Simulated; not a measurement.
**H5NOSi···H2···H2O: density, localisation and related maps**

The calculation's input:

```
crystal:
  periodic: [false, false, false]
  atoms:
    - {symbol: Si, position_ang: [-1.105582, -1.219967, -0.103314]}
    - {symbol: H, position_ang: [1.273308, 3.060502, 1.093206]}
    - {symbol: H, position_ang: [-2.538057, -1.595913, -0.230315]}
    - {symbol: H, position_ang: [-0.256590, -2.354424, 0.318096]}
    - {symbol: N, position_ang: [-1.047091, 0.056671, 1.012486]}
    - {symbol: H, position_ang: [1.246595, -0.153946, -0.979416]}
    - {symbol: O, position_ang: [-0.481148, -0.878226, -1.613409]}
    - {symbol: H, position_ang: [1.486707, 2.446460, 0.721520]}
    - {symbol: O, position_ang: [1.825308, 0.174320, -0.275659]}
    - {symbol: H, position_ang: [-1.845072, 0.629692, 1.222702]}
    - {symbol: H, position_ang: [-0.168497, 0.497075, 1.238721]}
    - {symbol: H, position_ang: [-0.968705, -0.243271, -2.141920]}
    - {symbol: H, position_ang: [2.579026, -0.418874, -0.262599]}
basis:
  gaussian: {orbitals: def2-TZVPP}
hamiltonian: {xc: pbe0, dispersion: d4}
output: {orbitals: {seedname: orbitals}}
```

Launched as:

```sh
dft run in.yaml --threads 8 --pin off --events-out ev --progress --plain --max-ram 19148MiB
```

The product side of a reaction path; geometry: PBE0-D4/def2-TZVP.

Level of theory: RKS PBE0-D4/def2-TZVPP.

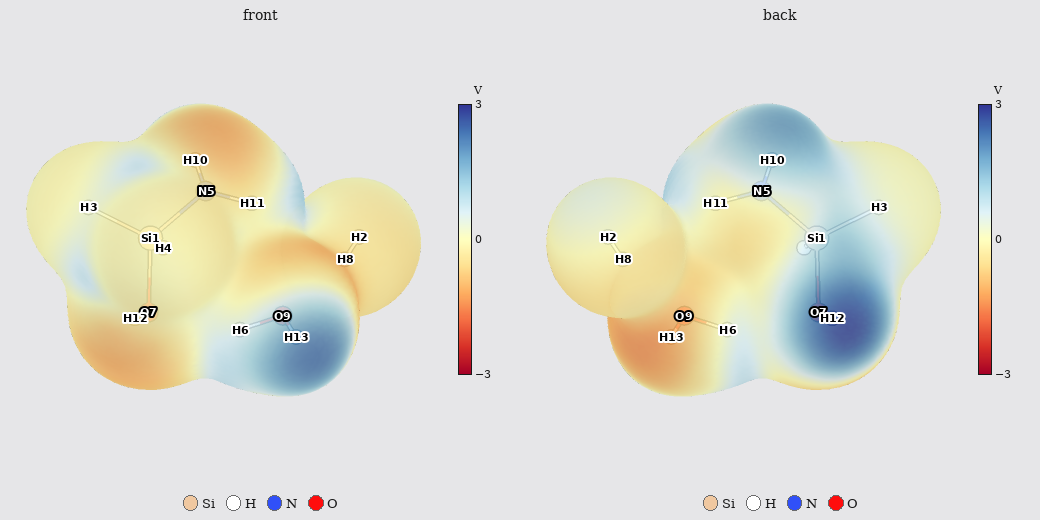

Figure 1. The molecular electrostatic potential painted on the density surface at 0.002 e/bohr³, seen from the front and from behind; red is negative and blue positive.

Which sites attract a positive test charge, and which a negative one?

A positive charge is drawn to the negative regions and a negative charge to the positive ones. The most negative region (about −1.3 V) lies over O9, the most positive (about +2.7 V) over H12. O9 is a likely acceptor of a hydrogen bond.

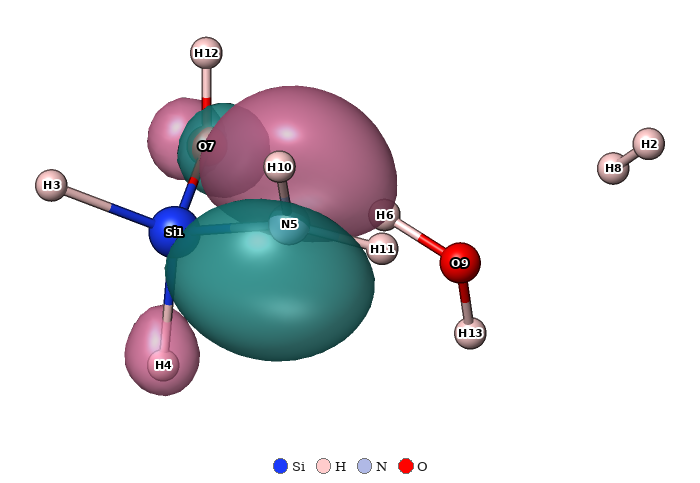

Figure 2. The HOMO at ±0.15 Å⁻³ᐟ² (teal and pink are the two phases), seen from one side.

Where does this orbital lie, and at what energy?

It lies mainly on N5 (about 65 %) and O7 (about 5 %); largely a lone pair of N5. Its energy is −7.59 eV.

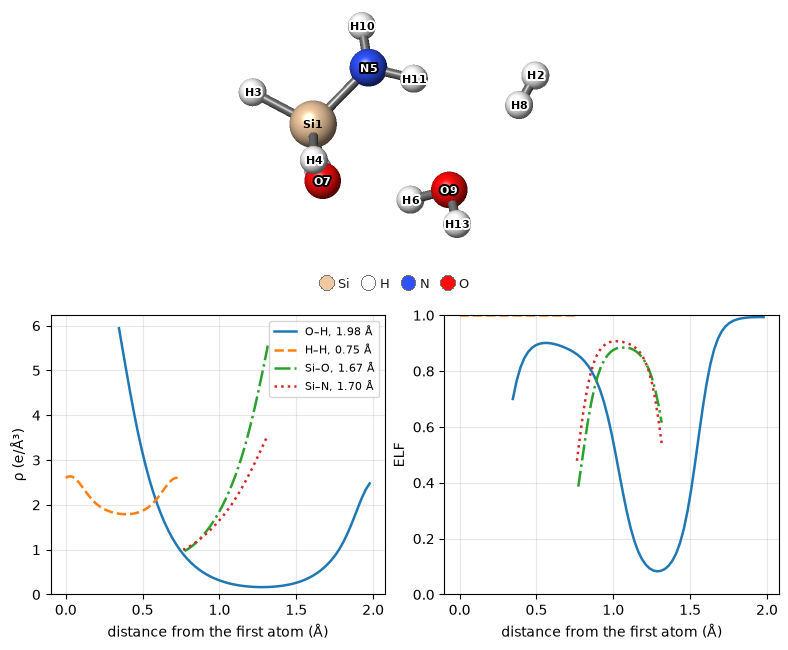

Figure 3. Total electron density and ELF along straight lines between neighbouring atoms. The curves leave out the atomic cores. The structure is drawn too.

What can be read from the curves?

O7···H6 (1.98 Å): the density falls to about 0.17 e/Å³ on the way; the ELF dips to about 0.10 between them (a closed-shell contact with the geometry of a hydrogen bond).
H–H (0.75 Å): the density is about 1.8 e/Å³ at the midpoint; the ELF peaks at about 1 between the atoms.
Si–O (1.67 Å): the density is about 1.1 e/Å³ at the midpoint; the ELF peaks at about 0.90 between the atoms, as expected for a polar covalent bond.
Si–N (1.70 Å): the density is about 1.2 e/Å³ at the midpoint; the ELF peaks at about 0.90 between the atoms: a shared but strongly polarised pair.

The PBE0-D4/def2-TZVPP run behind this (13 atoms in its input) took 1.2 s of wall time on 8 threads of Arm Neoverse V2. The host was shared with other jobs. The program was a development build.
